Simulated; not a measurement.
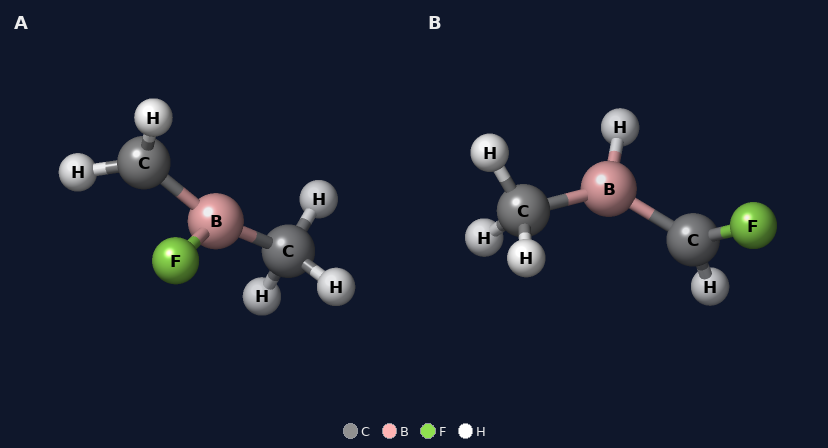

2 stationary structures of one formula. Charge +1, singlet. Geometries: PBE0-D4/def2-TZVP. Electronic energies: RHF-CCSD(T) (frozen core)/def2-TZVPP, without zero-point energy. No frequency run is at hand to confirm each as a minimum. Each is one conformer, not always the lowest.

Which structure is the most stable?

A is lowest; B lies 125.5 kJ/mol above it.

Two timed runs behind this (CCSD(T)/def2-TZVPP; inputs of 9 atoms) needed 61 s of wall time each, on 2 threads of Arm Neoverse V2. The hosts were shared, so the times are rough. The program was a development build.
